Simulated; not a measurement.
Single-point calculation, with input and output: Cd₃Re

- system: Cd₃Re (8 atoms in the cell)
- method: DFT PBE, scalar-relativistic, plane waves, PAW, no spin polarisation

The structure was made by swapping elements on the sites of another compound; it need not be a known phase. It belongs to a series of runs on one base structure; here: A15 type (Pm-3n, No. 223). Figures and captions count atoms from 1; the log counts them from 0 in places.

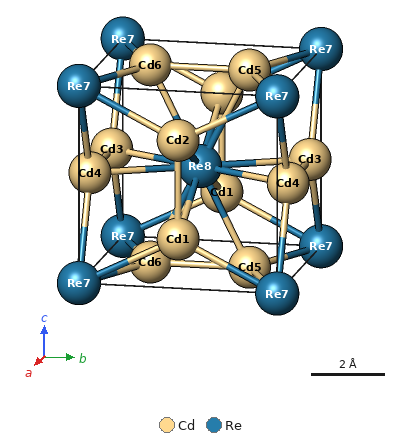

**Figure 1.** The structure (ball-and-stick view of the cell of the calculation, seen slightly off an axis; atoms are numbered from 1 in the order of the input). Near neighbours in the crystal (not all of them lie inside the picture): Cd has 2 Cd at 2.81 Å and 4 Re at 3.15 Å; Re has 12 Cd at 3.15 Å.

**Summary**

- outcome: converged
- space group (tolerance 0.01 Å): Pm-3n (223)
- electrons treated: 150
- free energy: −71255.4826 eV
- Fermi energy: 13.744 eV
- gap on the k-point mesh: none (metallic)
- pressure: −8.48 GPa
- largest force (length of the vector): under 0.001 eV/Å
- hardware: 1 thread of Intel Xeon (Granite Rapids), 192 GiB of memory available, shared host
- wall time: 4.5 s
- peak memory: 0.5 GiB

**Notes**

Spin–orbit coupling is left out, which matters for Re. The cell is under a tension of 8.5 GPa at this level, so it is not at its equilibrium volume.

**The input**
```yaml
crystal:
  lattice:
    - [5.6264809902, 0.0, 0.0]
    - [0.0, 5.6264809902, 0.0]
    - [0.0, 0.0, 5.6264809902]
  atoms:
    - { symbol: Cd, position: [0.0, 0.5, 0.25] }
    - { symbol: Cd, position: [0.0, 0.5, 0.75] }
    - { symbol: Cd, position: [0.25, 0.0, 0.5] }
    - { symbol: Cd, position: [0.75, 0.0, 0.5] }
    - { symbol: Cd, position: [0.5, 0.75, 0.0] }
    - { symbol: Cd, position: [0.5, 0.25, 0.0] }
    - { symbol: Re, position: [0.0, 0.0, 0.0] }
    - { symbol: Re, position: [0.5, 0.5, 0.5] }
basis:
  ecutwfc: 420
kpoints:
  mp_grid: { grid: [4, 4, 4] }
hamiltonian:
  xc: pbe
scf:
  occupations: { method: gaussian, width: 0.1 }
  lower_state_search: "off"
output:
  forces: true
  stress: true
  eigenvalues: true
```

Launch command:
```bash
dft run input.yaml --threads 1 --pin off --max-ram 2560MiB --backend cpu --events-out ev --progress --plain --runs-dir out
```

**Log**
```
Engine: dft, x86_64-unknown-linux-gnu
Pseudopotentials: kind: paw
Pseudopotential: Cd, paw, valence charge 20, recommended cutoff 420 eV (normal), Cd.paw
Pseudopotential: Re, paw, valence charge 15, recommended cutoff 420 eV (normal), Re.paw
Functional definition: PBE
  parameter kappa = 0.804
  parameter beta = 0.06672455060314922
  exchange = pbe_x(kappa = kappa, mu = beta*pi^2/3)
  correlation = pbe_c(beta = beta)
Crystal: 8 atoms, lattice volume = 178.119 Å³
Basis set: ecut = 420 eV, 3431 PW (Γ), exchange–correlation on 80×80×80 points (8 copies of the dense FFT grid, shifted against one another)
Bands: 90, of which v1, the nominal top of the filled ones, is band 75 counted from 1 (74 counted from 0)
Symmetry: 48 space group operations
Space group: Pm-3n (ITA 223), of the structure as read, at distance tolerance 5.6e-5 Å
k-points: 10 of 64
Non-local potential: Cd, projectors of the file, l = 0: 3, l = 1: 2, l = 2: 2, l = 3: 1
Non-local potential: Re, projectors of the file, l = 0: 3, l = 1: 2, l = 2: 2, l = 3: 1
PAW form: soft (Blöchl's): semilocal exchange-correlation on the pseudo side does not see the compensation charge
PAW one-centre angular grid: Cd, 590 points (default); XC on 64 Gauss nodes
PAW one-centre angular grid: Re, 590 points (default); XC on 64 Gauss nodes
Initial density: superposition of atomic densities (neutral atoms: chi_scale 0, normalization atom), corrected by the library's trained network
Initial wavefunctions: pseudopotential atomic-orbital guess
Functional: x = pbe(κ = 0.804, μ = 0.2195149727645171), c = pbe(β = 0.06672455060314922)
SCF iter   1: F=—  HF=-71255.496774 eV  |F-HF|=—  |Δ(HF+E_count)|=         —  Δρ=1.13e-2  dr2=1.42e-1  ethr=1.77e-3  ⟨swp⟩=5.3  Hψ=2919  notcnv=0  defer=24
preconditioner: auto → Kerker (q_TF=auto, 2.651 Å⁻¹)  [metal: Δε(μ)=0.037 eV  Ē_g=10.133 eV  σ=0.100 eV  W_gap=0.20  n_scr=56 (ndim 8)  ℏωp=25.8 eV  f_vac=0.000  D(μ)=12.04/eV (n_scr^D=122)]
SCF iter   2: F=—  HF=-71255.486503 eV  |F-HF|=—  |Δ(HF+E_count)|=   1.03e-2  Δρ=6.13e-3  dr2=4.31e-2  ethr=9.48e-5  ⟨swp⟩=1.0  Hψ=1040  notcnv=0  defer=28
SCF iter   3: F=—  HF=-71255.482306 eV  |F-HF|=—  |Δ(HF+E_count)|=   4.20e-3  Δρ=4.91e-4  dr2=2.97e-4  ethr=2.87e-5  ⟨swp⟩=2.0  Hψ=910  notcnv=0  defer=28
SCF iter   4: F=—  HF=-71255.482343 eV  |F-HF|=—  |Δ(HF+E_count)|=   3.78e-5  Δρ=1.76e-4  dr2=4.60e-5  ethr=1.98e-7  ⟨swp⟩=2.0  Hψ=1329  notcnv=0  defer=28
SCF iter   5: F=—  HF=-71255.482559 eV  |F-HF|=—  |Δ(HF+E_count)|=   2.15e-4  Δρ=4.20e-5  dr2=4.09e-6  ethr=3.06e-8  ⟨swp⟩=2.4  Hψ=1437  notcnv=0  defer=28
SCF iter   6: F=—  HF=-71255.482559 eV  |F-HF|=—  |Δ(HF+E_count)|=   1.31e-8  Δρ=2.01e-5  dr2=8.40e-7  ethr=2.73e-9  ⟨swp⟩=2.1  Hψ=1019  notcnv=0  defer=28
SCF iter   7: F=-71255.482559 eV  HF=-71255.482559 eV  |F-HF|=2.12e-8  |Δ(HF+E_count)|=   2.29e-8  Δρ=4.67e-6  dr2=5.63e-8  ethr=6.67e-11  ⟨swp⟩=7.8  Hψ=3643  notcnv=0
SCF 1 converged in 7 iterations: F = -71255.482559 eV  dr2 = 5.63e-8
  greatest PAW one-centre occupation: 1.000 electrons in one spin orbital (limit 2), on the Cd atom at site 5 (counted from 0), in its partial waves of l = 0
SCF converged after 7 iterations
Free energy (F): -71255.482559 eV
Harris-Foulkes:  -71255.482559 eV  (|F-HF|=2.12e-8)
Internal energy: -71255.417107 eV  (E = F + TS)
E sigma→0 (E₀):  -71255.449833 eV
Entropy (-TS):   -0.065452 eV (-8.181 meV/atom)
Fermi energy:    13.743580 eV
--- Per-component energies (eV) ---
  E_band       = -2813.723070
  E_kinetic    = 4087.435488
  E_local      = -20423.175638  (includes V_loc(G=0)·N_el)
  E_nonlocal   = 303.450880
  E_hartree    = 9330.340222
  E_xc         = -1856.344384
  E_vxc        = -1922.653459  (∫ρ·V_xc dr)
  E_paw        = -41813.595659  (= ΣΔE_a)
  E_vpaw       = -3519.453635  (= ΣTr[D̂ρ^β])
  E_aug_tail   = -0.000088  (compensation charges beyond the density's cutoff)
  E_ewald      = -20883.527927
  E_smearing   = -0.065452  (= −TS)
  E_closure    = -0.000000  (closes the sum)
  Σ components = -71255.482559   (vs F -71255.482559, Δ=0.00e0)
--- Forces (eV/Å), atoms counted from 1 ---
  atom   1  Cd    -0.00000000     0.00000000     0.00000000
  atom   2  Cd    -0.00000000     0.00000000    -0.00000000
  atom   3  Cd     0.00000000    -0.00000000     0.00000000
  atom   4  Cd     0.00000000     0.00000000     0.00000000
  atom   5  Cd     0.00000000     0.00000000     0.00000000
  atom   6  Cd    -0.00000000    -0.00000000     0.00000000
  atom   7  Re    -0.00000000    -0.00000000    -0.00000000
  atom   8  Re     0.00000000    -0.00000000     0.00000000
  max |Σ_I F_I| component: 4.63e-18 eV/Å
--- Stress (GPa, compression-positive) ---
       -8.483209      -0.000000       0.000000
        0.000000      -8.483209       0.000000
        0.000000       0.000000      -8.483209
  P = ⅓ Tr σ = -8.4832 GPa (-84.832 kbar)
--- Band table (eV; the first three rows and the last of 10) ---
  k-point 0: bands = ["-88.6093", "-88.6088", "-88.6088", "-88.6040", "-88.6040", "-88.6040", "-65.5513", "-65.5513", "-49.7439", "-49.7439", "-49.7414", "-49.6698", "-49.6698", "-49.6698", "-49.6413", "-49.6413", "-49.6413", "-49.6352", "-49.6352", "-49.6352", "-49.6330", "-49.6330", "-49.6330", "-49.6314", "-49.6314", "-49.6314", "-27.4242", "-27.4242", "-27.4242", "-27.4238", "-27.4238", "-27.4238", "4.5123", "4.5123", "4.5181", "4.8611", "4.8611", "4.8611", "5.1600", "5.1600", "5.1600", "5.2431", "5.2634", "5.4295", "5.4295", "5.4474", "5.4474", "5.4474", "5.6955", "5.6955", "5.6955", "5.8603", "5.8603", "5.9060", "5.9060", "5.9060", "5.9099", "5.9109", "5.9109", "5.9109", "6.1043", "6.1043", "6.1043", "10.0618", "10.0618", "11.9229", "11.9229", "11.9229", "12.2874", "12.7548", "12.7548", "12.7769", "12.7769", "12.7769", "13.4708", "13.4708", "13.4708", "15.8525", "15.8525", "16.9468", "16.9468", "16.9468", "17.5394", "17.5394", "17.7415", "17.7415", "17.7415", "18.1092", "20.2493", "20.2493"]
  k-point 1: bands = ["-88.6092", "-88.6089", "-88.6082", "-88.6047", "-88.6040", "-88.6040", "-65.5513", "-65.5513", "-49.7437", "-49.7426", "-49.7323", "-49.6806", "-49.6698", "-49.6698", "-49.6409", "-49.6409", "-49.6404", "-49.6361", "-49.6354", "-49.6354", "-49.6329", "-49.6329", "-49.6328", "-49.6317", "-49.6317", "-49.6316", "-27.4243", "-27.4242", "-27.4242", "-27.4239", "-27.4238", "-27.4238", "4.5148", "4.5196", "4.7497", "4.8291", "4.9155", "4.9155", "5.0485", "5.2102", "5.2102", "5.3007", "5.3562", "5.4110", "5.4110", "5.4396", "5.4469", "5.4659", "5.6576", "5.6859", "5.6859", "5.7668", "5.7668", "5.7975", "5.8141", "5.8843", "5.9072", "5.9072", "5.9384", "5.9492", "6.1589", "6.1589", "6.2558", "8.9821", "10.3050", "11.5333", "11.9327", "11.9327", "12.1518", "12.6215", "12.6215", "12.8949", "13.0251", "13.3867", "13.6947", "13.9042", "13.9042", "14.9556", "15.8731", "16.1045", "16.5276", "16.5276", "16.6674", "17.6402", "17.6402", "17.9317", "19.3095", "20.0876", "20.3624", "21.0571"]
  k-point 2: bands = ["-88.6090", "-88.6090", "-88.6065", "-88.6065", "-88.6040", "-88.6040", "-65.5513", "-65.5513", "-49.7431", "-49.7431", "-49.7065", "-49.7065", "-49.6698", "-49.6698", "-49.6406", "-49.6406", "-49.6382", "-49.6382", "-49.6353", "-49.6353", "-49.6334", "-49.6334", "-49.6322", "-49.6322", "-49.6318", "-49.6318", "-27.4241", "-27.4241", "-27.4240", "-27.4240", "-27.4240", "-27.4240", "4.5197", "4.5197", "4.8824", "4.8824", "4.9715", "4.9715", "5.2978", "5.2978", "5.3006", "5.3006", "5.3847", "5.3847", "5.4127", "5.4127", "5.4800", "5.4800", "5.5375", "5.5375", "5.5569", "5.5569", "5.7013", "5.7013", "5.7695", "5.7695", "5.9079", "5.9079", "5.9612", "5.9612", "6.1951", "6.1951", "7.3242", "7.3242", "11.0134", "11.0134", "11.9732", "11.9732", "12.4492", "12.4492", "12.7995", "12.7995", "13.1577", "13.1577", "13.6818", "13.6818", "14.9018", "14.9018", "15.1863", "15.1863", "15.8872", "15.8872", "18.3183", "18.3183", "18.6750", "18.6750", "19.5187", "19.5187", "19.6381", "19.6381"]
  k-point 9: bands = ["-88.6065", "-88.6065", "-88.6065", "-88.6065", "-88.6065", "-88.6065", "-65.5513", "-65.5513", "-49.7066", "-49.7066", "-49.7066", "-49.7066", "-49.7066", "-49.7066", "-49.6386", "-49.6386", "-49.6352", "-49.6352", "-49.6352", "-49.6352", "-49.6352", "-49.6352", "-49.6336", "-49.6336", "-49.6336", "-49.6336", "-27.4241", "-27.4241", "-27.4241", "-27.4241", "-27.4241", "-27.4241", "5.2544", "5.2544", "5.2544", "5.2544", "5.2544", "5.2544", "5.2803", "5.2803", "5.2803", "5.2803", "5.2803", "5.2803", "5.3626", "5.3626", "5.3626", "5.3626", "5.3881", "5.3881", "5.5622", "5.5622", "5.5622", "5.5622", "5.5622", "5.5622", "5.7324", "5.7324", "5.7324", "5.7324", "5.7324", "5.7324", "9.8448", "9.8448", "9.8448", "9.8448", "9.8448", "9.8448", "10.7060", "10.7060", "13.3713", "13.3713", "13.3713", "13.3713", "14.1032", "14.1032", "14.1032", "14.1032", "14.1032", "14.1032", "20.1763", "20.1763", "20.1763", "20.1763", "20.1763", "20.1763", "21.5884", "21.5884", "21.5884", "21.5884"]
```

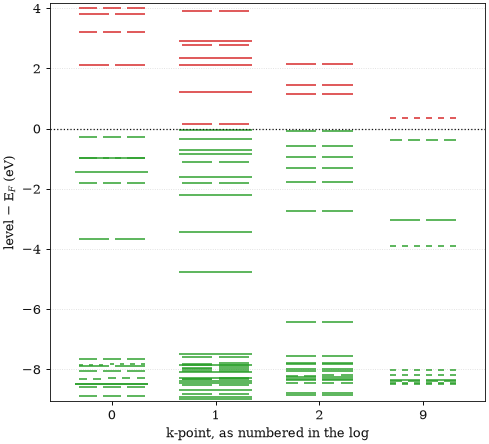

**Figure 2.** Kohn–Sham levels near the Fermi level (dotted) at the few k-points that the log prints; levels within 0.02 eV of each other stand side by side. The system is metallic on the full mesh.
